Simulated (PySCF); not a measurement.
# CH3BFNS: polarizability calculation

- system: CH3BFNS
- method: HF/6-31G**, RHF (PySCF 2.14.0)

The geometry comes from this level: PBE0-D4/def2-TZVP.

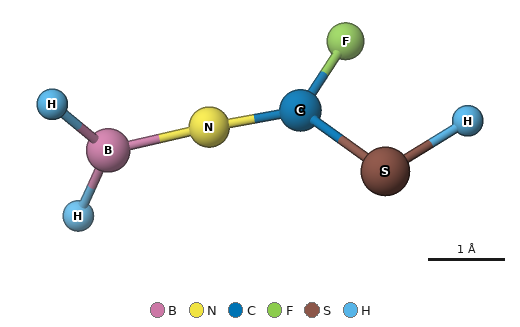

Figure 1. The structure (ball-and-stick view, seen at a tilt).

### The input (calc.py)
```python
# BN=C(F)S
import numpy
from pyscf import gto, scf
from pyscf.prop.polarizability import rhf

mol = gto.M(
    atom='mol.xyz',
    spin=0,
    charge=0,
    max_memory=1860,
    basis='6-31g**',
    verbose=3,
)

calc0 = scf.RHF(mol)
calc0.conv_tol = 1e-10
calc0.kernel()
if not calc0.converged:
    calc0 = calc0.newton().run(calc0.mo_coeff, calc0.mo_occ)

e_tot = calc0.e_tot
print(f'total energy: {e_tot:.8f} hartree')
pol = rhf.Polarizability(calc0)
alpha = pol.polarizability()
print('isotropic polarizability %.4f bohr^3' % (numpy.trace(alpha) / 3))
alpha_w = pol.polarizability_with_freq(freq=0.0774)
beta = pol.hyper_polarizability()
```

### File mol.xyz
```
8

B     -0.068900     1.790800     0.172800
N     -0.014600     0.455500    -0.115700
C      0.037700    -0.753800    -0.294100
F      0.021200    -1.289400    -1.524200
S      0.140300    -1.959800     0.974400
H     -1.137200     2.307000     0.328700
H      0.953200     2.407400     0.256800
H      0.160500    -3.014800     0.145300
```

Run on 1 thread of Arm Neoverse V1, 24 GiB of memory available, shared host.

Launch command:
```bash
OMP_NUM_THREADS=1 python calc.py
```

### The program's output
```
converged SCF energy = -615.695291855126
total energy: -615.69529186 hartree
isotropic polarizability 45.5602 bohr^3
```

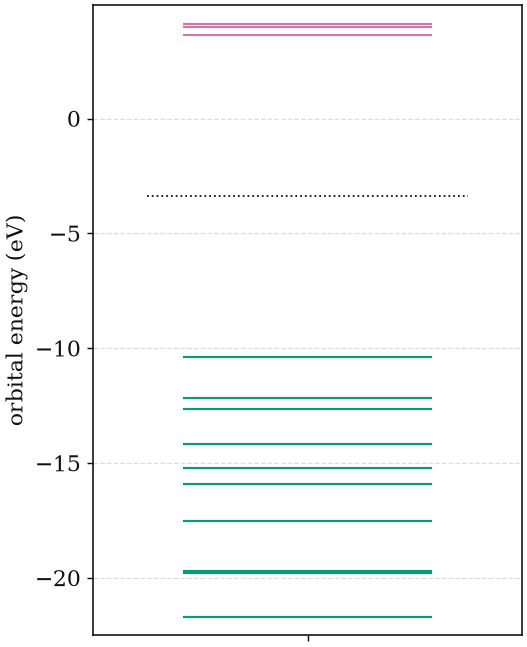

Figure 2. Orbital energies near the frontier; the dotted line parts filled from empty levels, and levels within 0.02 eV of each other stand side by side. Highest filled −10.38 eV, lowest empty 3.63 eV, 14.01 eV apart.

### Summary

- outcome: converged
- total energy: −615.695292 hartree
- basis functions: 89
- HOMO: −10.38 eV
- LUMO: 3.63 eV
- dipole moment: 1.79 D
- wall time: 44 s
- peak memory: 0.17 GiB
